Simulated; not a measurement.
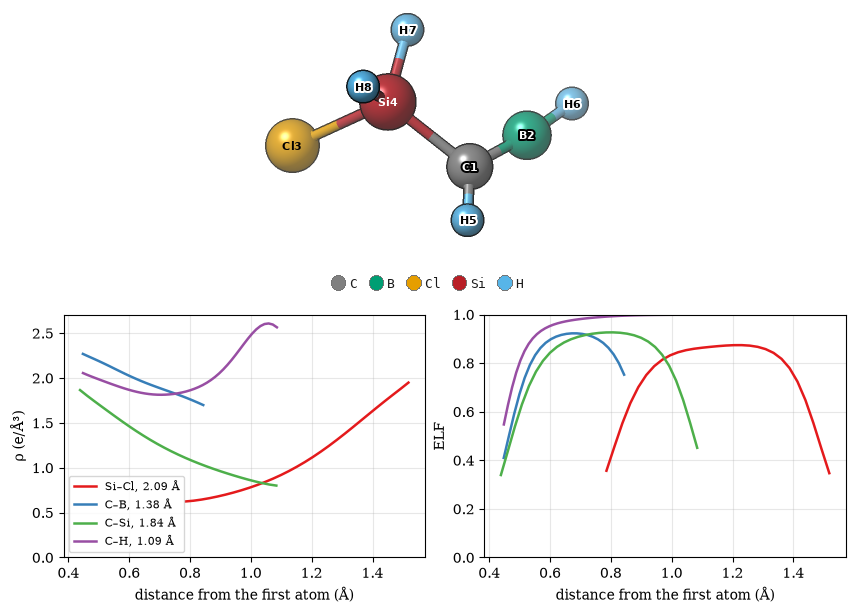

Figure. CH4BClSi. Electron density and electron localisation function along straight lines between neighbouring atoms. The curves leave out the atomic cores. The structure is drawn too.

Geometry: B3LYP/6-31G*.

Level of theory: isolated molecule in a Gaussian basis; Kohn-Sham density functional theory, functional PBE0.

```xyz
8

C     1.2019    0.6388    0.2354
B     0.6935    1.8985    0.4602
Cl   -0.2896   -1.3947   -1.8673
Si   -0.1705   -0.5810    0.0585
H     2.2314    0.3008    0.1690
H     0.1581    2.9268    0.6470
H    -1.4675    0.0918    0.3237
H    -0.0091   -1.7410    0.9678
```

> What can be read from the curves?

Si–Cl (2.09 Å): the density is about 0.84 e/Å³ at the midpoint; the ELF peaks at about 0.85 between the atoms; a polar covalent bond.
C–B (1.38 Å): the density is about 1.9 e/Å³ at the midpoint; the ELF peaks at about 0.90 between the atoms (localised, covalent bonding).
C–Si (1.84 Å): the density is about 0.94 e/Å³ at the midpoint; the ELF peaks at about 0.95 between the atoms, as expected for a covalent bond.
C–H (1.09 Å): ρ is about 1.9 e/Å³ halfway; the ELF climbs to about 1 towards the hydrogen, as it does in any bond to H (an ordinary covalent bond to hydrogen).

The run behind this (8 atoms in its input) took 11 s of wall time on 2 threads of Intel Xeon at 2.5 GHz (Skylake/Cascade Lake). Command: `dft run input.yaml --threads 2 --pin off --max-ram 4350MiB --events-out events.jsonl --progress --plain --runs-dir runs`. The host was shared, and the program was a development build.
